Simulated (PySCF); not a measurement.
C₂H₇NSi₂

Input

```
{"job": {"kind": "uv", "xc": "CAM-B3LYP", "basis": "def2-SVPD", "nstates": 8, "ntriplets": 3}, "charge": 0, "multiplicity": 1}
C     -1.244543    -0.995906     0.803189
Si    -0.401034     0.075691    -0.524544
Si     1.915174     0.043085    -0.405872
C     -1.013245     1.813047    -0.186735
N     -1.351234     2.887233     0.028278
H     -0.937160    -0.698019     1.802538
H     -0.981871    -2.042909     0.677310
H     -2.327711    -0.919958     0.758604
H     -1.000365    -0.229780    -1.835886
H      2.404087     0.474796     0.905800
H      2.521192     0.908475    -1.418264
H      2.417911    -1.316441    -0.630446
```

Command:

```sh
OMP_NUM_THREADS=1 python probes_run.py task.json out
```

Geometry: GFN2-xTB.

Computed with PySCF, CAM-B3LYP/def2-SVPD, SCF density, gas phase.

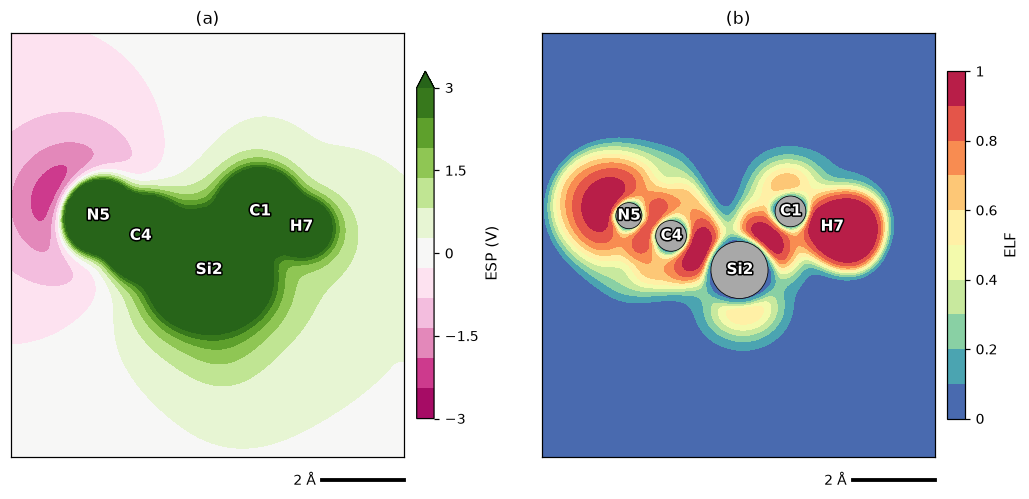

Figure 1. (a) electrostatic potential; (b) electron localisation function on the plane of atoms C1, Si2 and C4. Grey discs cover the atomic cores in the ELF map.

> Read the bonding off the picture.

Atoms in the plane: C, Si, N and H.
C–N (1.15 Å): the ELF peaks at about 0.85 between the atoms: a short, multiple covalent bond.
C–Si (1.87 Å): the ELF peaks at about 1 between the atoms: a shared electron pair.
C–H (1.09 Å): the ELF climbs to about 1 towards the hydrogen, as it does in any bond to H: an ordinary covalent bond to hydrogen.
The ELF also peaks beside N5, away from the bonds: lone-pair regions.
In this plane, outside the dense part of the molecule, the potential is most negative (−2.2 V) near N5.

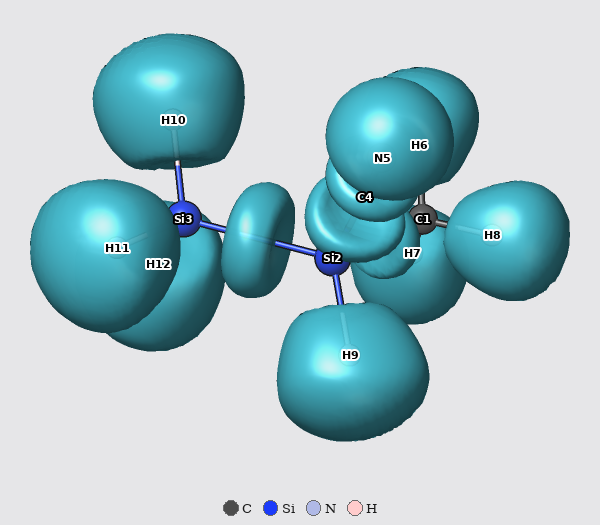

Figure 2. Isosurface of the ELF at 0.8 (cyan), seen from one side. Only the valence region is drawn (cores and ρ < 0.01 e/Å³ removed).

> Where are the electrons localised?

At this value the surface marks out one region between bonded C–N atoms (shared pairs), two regions between bonded C–Si atoms (shared pairs), one region between bonded Si–Si atoms (shared pairs), seven regions around hydrogen nuclei and one lobe on N, pointing away from the bonds (lone pairs).

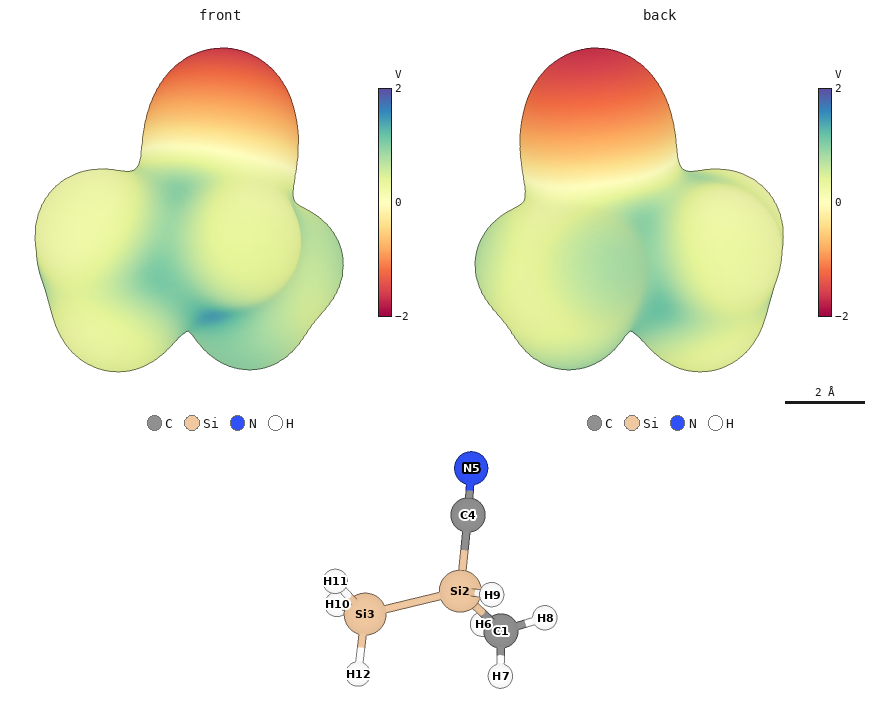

Figure 3. The molecular electrostatic potential painted on the density surface at 0.001 e/bohr³, seen from the front and from behind; red is negative and blue positive. The bare structure is drawn below in the same view.

> Describe the electrostatic potential map.

The most negative region (about −1.6 V) lies over N5, the most positive (about +1.3 V) over Si2. N5 is a likely acceptor of a hydrogen bond.

> What dipole moment does the calculation give?

Its dipole moment is 4.14 D.

Run time: the TDDFT CAM-B3LYP/def2-SVPD run behind this (12 atoms in its input) took 47 s of wall time on one thread of Arm Neoverse N1, with a peak memory of 0.72 GiB. The host was shared, so the time is rough.
